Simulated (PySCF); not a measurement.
## NMR shielding calculation of C7H8O

The run: NMR shielding calculation of C7H8O. Method and program: GIAO PBE0/pcSseg-1 NMR shielding, non-relativistic, IEF-PCM acetone (PySCF 2.14.0).

The geometry comes from this level: PBE0-D3(BJ)/def2-SVP. Figures and captions count atoms from 1; the log counts them from 0 in places.

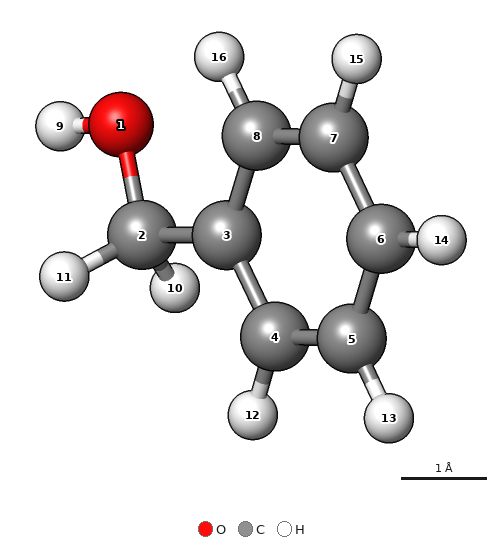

Fig. 1: The structure (ball-and-stick view, seen at a tilt; atoms are numbered from 1 in the order of the input). Bond lengths as drawn: C–C 1.39 to 1.50 Å, C–H 1.09 to 1.11 Å, C–O 1.40 Å and H–O 0.96 Å.

### Input
```
{"job": {"xc": "PBE0", "basis": "pcSseg-1", "solvent": "acetone", "kind": "nmr", "pop": false}, "charge": 0, "multiplicity": 1}
O      2.618549    -0.854280     0.793160
C      1.969212     0.195262     0.134409
C      0.555131     0.329830     0.631540
C     -0.348936     1.154534    -0.046654
C     -1.651969     1.310128     0.417405
C     -2.070391     0.637102     1.565922
C     -1.175856    -0.189740     2.241781
C      0.130929    -0.342834     1.778530
H      3.544250    -0.847022     0.536216
H      1.943797     0.039307    -0.963736
H      2.488236     1.162495     0.300231
H     -0.029356     1.679763    -0.952040
H     -2.347823     1.956497    -0.123103
H     -3.093924     0.755495     1.929390
H     -1.497104    -0.723510     3.139843
H      0.838782    -0.991164     2.296790
```

The first line tells a small driver script what to run in PySCF; the rest is the geometry in Å.

Command:
```bash
OMP_NUM_THREADS=1 python <driver script> task.json out
```

### Output
```
coarse grid: 13648 points
cycle   1  E = -346.2041385781  dE =  1.258e+00  |g| = 6.154e-01  |ddm| = 3.835e+00
cycle   2  E = -346.1657207844  dE =  3.842e-02  |g| = 7.917e-01  |ddm| = 1.308e+00
cycle   3  E = -346.2790203223  dE = -1.133e-01  |g| = 6.804e-02  |ddm| = 7.608e-01
cycle   4  E = -346.2798507649  dE = -8.304e-04  |g| = 2.716e-02  |ddm| = 8.121e-02
cycle   5  E = -346.2800275819  dE = -1.768e-04  |g| = 6.983e-03  |ddm| = 3.348e-02
cycle   6  E = -346.2800373513  dE = -9.769e-06  |g| = 3.358e-03  |ddm| = 8.474e-03
cycle   7  E = -346.2800403320  dE = -2.981e-06  |g| = 2.800e-04  |ddm| = 2.974e-03
final grid: 132640 points
cycle   8  E = -346.3367046204  dE = -3.222e-05  |g| = 8.534e-03  |ddm| = 4.603e-02
cycle   9  E = -346.3366991197  dE =  5.501e-06  |g| = 1.042e-02  |ddm| = 1.663e-02
cycle  10  E = -346.3367207595  dE = -2.164e-05  |g| = 1.095e-03  |ddm| = 8.862e-03
cycle  11  E = -346.3367209998  dE = -2.404e-07  |g| = 1.189e-04  |ddm| = 1.004e-03
cycle  12  E = -346.3367210022  dE = -2.323e-09  |g| = 5.541e-05  |ddm| = 1.422e-04
cycle  13  E = -346.3367210028  dE = -6.306e-10  |g| = 2.647e-05  |ddm| = 7.029e-05
```

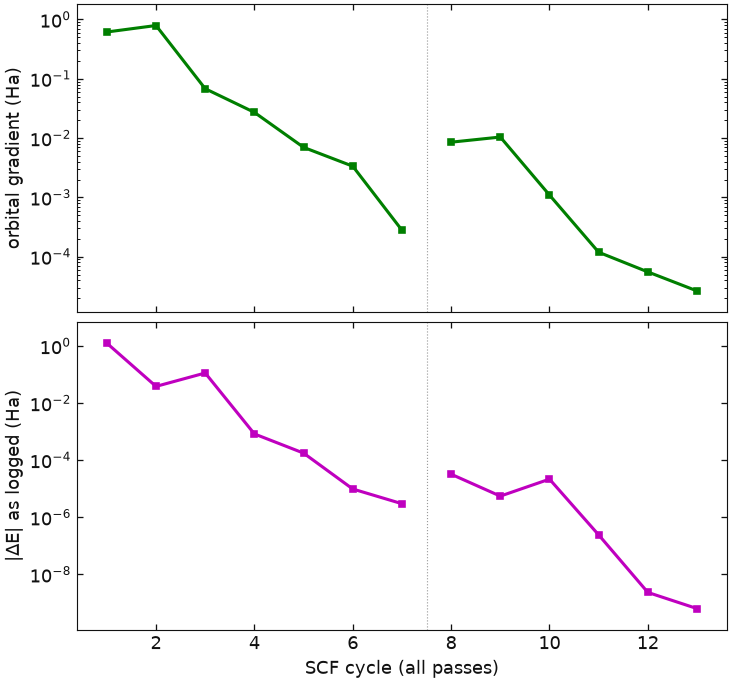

Fig. 2: Convergence of the self-consistent field: orbital gradient and size of the energy change against the SCF cycle. The dotted line marks the change from a coarse to the final integration grid. The first 7 cycles use a coarse grid, the final grid takes over at cycle 8, and the field converges after 13 cycles in all.

```
converged SCF energy = -346.3367210028

GIAO shielding tensors (ppm)
atom      isotropic    diamagn.    paramagn.     s11        s22        s33       span
  0 O      323.055     386.054     -62.999    280.665    295.629    392.871    112.206
  1 C      118.796     241.598    -122.802     97.507    103.150    155.732     58.226
  2 C       36.782     260.236    -223.455    -62.885      6.655    166.575    229.460
  3 C       54.229     250.835    -196.606    -49.727     39.886    172.527    222.253
  4 C       50.584     253.460    -202.875    -60.953     35.946    176.760    237.713
  5 C       52.816     253.572    -200.757    -55.945     38.156    176.236    232.181
  6 C       50.212     253.406    -203.194    -61.659     35.206    177.088    238.747
  7 C       55.785     248.136    -192.350    -53.417     34.925    185.848    239.265
  8 H       29.791      28.181       1.610     19.119     25.997     44.258     25.138
  9 H       26.132      29.599      -3.466     20.162     26.954     31.282     11.120
 10 H       26.083      27.952      -1.869     20.708     26.985     30.556      9.849
 11 H       23.812      32.099      -8.287     19.922     23.509     28.004      8.083
 12 H       23.598      29.988      -6.390     20.159     24.287     26.348      6.189
 13 H       23.726      28.991      -5.265     20.340     24.597     26.240      5.900
 14 H       23.540      28.967      -5.427     20.044     24.077     26.498      6.454
 15 H       23.354      31.430      -8.076     18.729     22.130     29.202     10.473
```

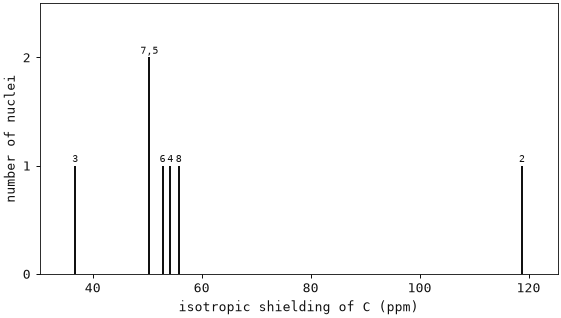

Fig. 3: Isotropic shieldings of the carbon nuclei in this fixed geometry, labelled by atom number; shielding grows to the right, so chemical shift grows to the left. The least shielded is C3 (36.8 ppm), the most shielded C2 (118.8 ppm).

### Results in brief

```json
{"quantity": "outcome", "value": "converged"}
{"quantity": "total energy", "value": "−346.336721 hartree"}
{"quantity": "HOMO", "value": "−6.99 eV"}
{"quantity": "LUMO", "value": "−0.28 eV"}
{"quantity": "dipole moment", "value": "2.43 D"}
{"quantity": "isotropic shielding, O", "value": "323.1 ppm"}
{"quantity": "isotropic shielding, C", "value": "36.8 to 118.8 ppm"}
{"quantity": "isotropic shielding, H", "value": "23.4 to 29.8 ppm"}
{"quantity": "hardware", "value": "1 CPU thread, shared host"}
{"quantity": "wall time", "value": "20 s"}
{"quantity": "peak memory", "value": "1.1 GiB"}
```

Hardware: one thread of Arm Neoverse V1. The machine was shared with other jobs.
